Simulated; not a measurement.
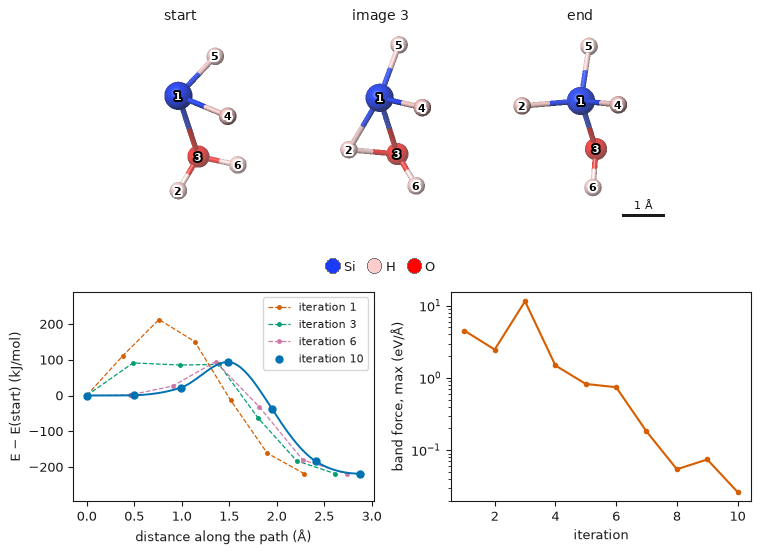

NEB run on SiH$_{4}$O. Images are numbered from 0 (start) to 6 (end). The plot follows the band through its iterations. A ball-and-stick model, seen from a free direction.

Theory: RKS PBE0-D4/def2-SVP.

The input:
```yaml
crystal:
  periodic: [false, false, false]
  atoms:
    - {symbol: Si, position_ang: [-0.778846, 0.684539, -0.669364]}
    - {symbol: H, position_ang: [1.543253, -0.376498, -0.542463]}
    - {symbol: O, position_ang: [0.974427, -0.020672, 0.148082]}
    - {symbol: H, position_ang: [-1.382891, -0.705547, -0.447928]}
    - {symbol: H, position_ang: [-1.155814, 1.145085, 0.731947]}
    - {symbol: H, position_ang: [0.799871, -0.726907, 0.779726]}
basis:
  gaussian: {orbitals: def2-SVP}
hamiltonian: {xc: pbe0, dispersion: d4}
neb:
  images: 5
  climbing: true
  max_iterations: 40
  initial_path: idpp
  final_atoms:
    - {symbol: Si, position_ang: [-0.241381, 0.244880, -0.195400]}
    - {symbol: H, position_ang: [0.574899, 0.556844, -1.400925]}
    - {symbol: O, position_ang: [0.678421, -0.394349, 1.013248]}
    - {symbol: H, position_ang: [-1.329492, -0.683878, -0.607894]}
    - {symbol: H, position_ang: [-0.824255, 1.490208, 0.353268]}
    - {symbol: H, position_ang: [1.141805, -1.213704, 0.837703]}
```

Command:
```bash
dft run in.yaml --threads 2 --pin off --events-out ev --progress --plain --max-ram 4352MiB
```

### How did the profile develop, and is the result final?

The run is converged, with reservations. The band converged in 10 iterations. The largest component of the band force went from 4.5 to 0.026 eV/Å. The climbing image converged on the top of the path. Its curvatures weren't checked. The largest force component is 0.20 eV/Å at the start and 0.50 eV/Å at the end; unless such forces sit on atoms held in place, that end is no minimum, and the barrier measured from it can be far off. The first iteration put the highest image at 212.6 kJ/mol. Forward barrier 93.7 kJ/mol, backward barrier 312.5 kJ/mol, with image 3 at the top; the reaction energy is −218.8 kJ/mol.

Cost: 44 s on 2 threads of Arm Neoverse V1, with other jobs on the host.
